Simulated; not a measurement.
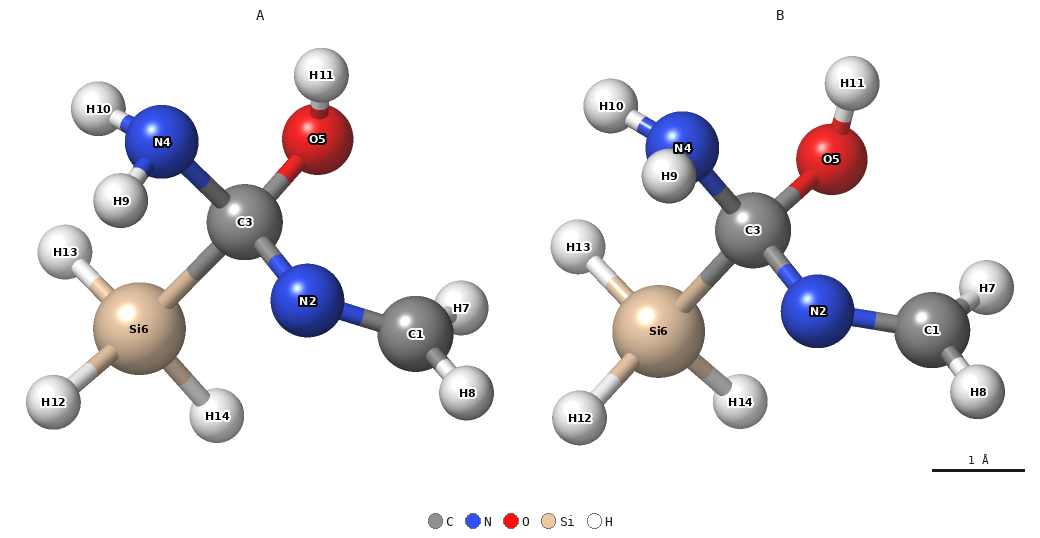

Two geometries of C₂H₈N₂OSi, drawn at one scale. One is the start of a relaxation, the other its converged end. A ball-and-stick model, seen at a tilt.

All numbers below come from an electronic-structure code, RKS B3LYP/6-31G. (no spin polarisation; force threshold 0.015 eV/Å; at most 40 steps)

Which of the two is the end point?

Answer. Structure B is the relaxed one. The run was meant to prepare an end point of a later path (torsion) calculation, from a guessed geometry; whether the relaxed structure still is that end point isn't judged here. H9 moves most after the best rigid fit: 0.51 Å. Largest moves by element: H 0.51 Å, O 0.28 Å, N 0.16 Å, C 0.16 Å, Si 0.10 Å. Some distances before and after: C3–N4 1.544 → 1.442 Å, C3–O5 1.393 → 1.462 Å, C1–H8 1.138 → 1.087 Å, O5–H11 0.936 → 0.985 Å. Bond angles that change, for instance: O5–C3–Si6 116.4° → 103.3°, C3–N4–H10 104.3° → 117.3°, C3–N4–H9 104.6° → 114.9°. After 12 accepted moves (16 points after the start) the energy has fallen by 0.635 eV. Largest force component: 2.7 eV/Å at the start, 0.0025 eV/Å at the end. The line search rejected the trial steps at points 4, 6, 8, 15 of the run, counted from 0.

Time and hardware: the B3LYP/6-31G relaxation behind this (14 atoms in its input) took 94 s of wall time on one thread of Arm Neoverse V2, with a peak memory of 0.18 GiB. Command: `dft run input.yaml --threads 1 --pin off --max-ram 2048MiB --backend cpu --events-out ev --progress --plain --runs-dir out`. The host was shared, so the time is rough. The program was a development build.
